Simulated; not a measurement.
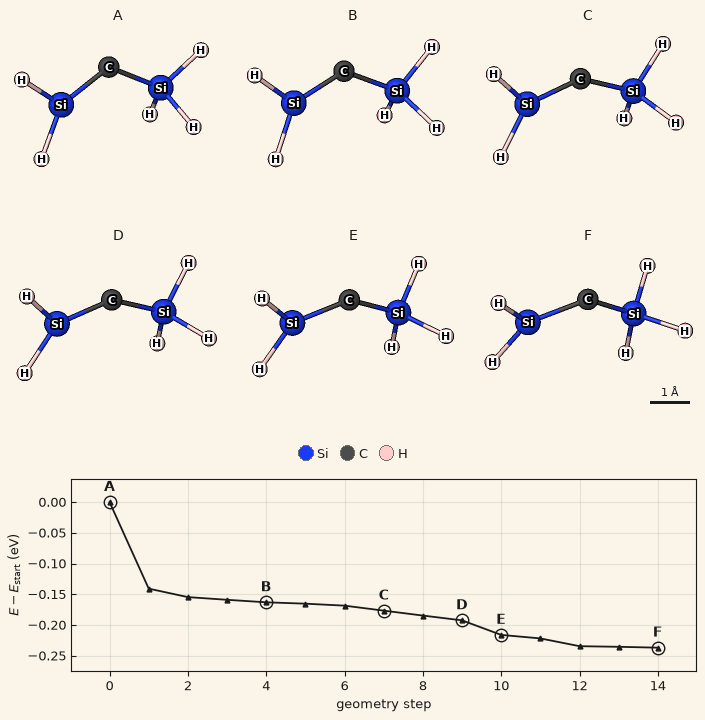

Frames of a relaxation of CH$_{5}$Si$_{2}$ (charge −1), marked on the history of the run. The picture is a ball-and-stick view, seen at a tilt.

The run was meant to prepare an end point of a later path (torsion) calculation, from a guessed geometry; whether the relaxed structure still is that end point isn't judged here.

Theory: RKS PBE0-D4/6-31G. Set-up: no spin polarisation; force threshold 0.015 eV/Å; at most 40 steps.

Describe the path.

Answer. The energy falls by 0.237 eV in 14 geometry steps. The largest force component goes from 0.72 to 0.0079 eV/Å. The atom that moves furthest after the best rigid fit is an H atom (0.99 Å). Largest moves by element: H 0.99 Å, C 0.52 Å, Si 0.19 Å. Among the contacts that change: H–Si 1.519 → 1.554 Å, H–Si 1.508 → 1.531 Å, C–Si 1.821 → 1.835 Å, C–Si 1.735 → 1.723 Å. Bond angles that change, for instance: C–Si–H 143.4° → 133.7°, C–Si–H 120.8° → 111.9°, H–Si–H 98.4° → 105.0°. Among other motions, groups turn about C–Si by about 60°. Cost: 29 s on 1 thread of Arm Neoverse V1 (shared host), peak memory 0.11 GiB. From step 0 to 4: an H atom moves most (0.23 Å), energy −0.163 eV. From step 4 to 7: an H atom moves most (0.28 Å), energy −0.014 eV. From step 7 to 9: an H atom moves most (0.26 Å), energy −0.016 eV. From step 9 to 10: an H atom moves most (0.20 Å), energy −0.024 eV. From step 10 to 14: an H atom moves most (0.32 Å), energy −0.021 eV.

| step | E − E(0), eV | largest force component, eV/Å |
| --- | --- | --- |
| 0 | 0.0000 | 0.7249 |
| 1 | -0.1409 | 0.3552 |
| 2 | -0.1547 | 0.1941 |
| 3 | -0.1591 | 0.2933 |
| 4 | -0.1631 | 0.1037 |
| 5 | -0.1654 | 0.0908 |
| 6 | -0.1686 | 0.1349 |
| 7 | -0.1767 | 0.0897 |
| 8 | -0.1847 | 0.3330 |
| 9 | -0.1925 | 0.2856 |
| 10 | -0.2162 | 0.3295 |
| 11 | -0.2219 | 0.4688 |
| 12 | -0.2345 | 0.0827 |
| 13 | -0.2356 | 0.1088 |
| 14 | -0.2370 | 0.0079 |

Limits of the set-up: the basis has no diffuse functions, which an anion needs.
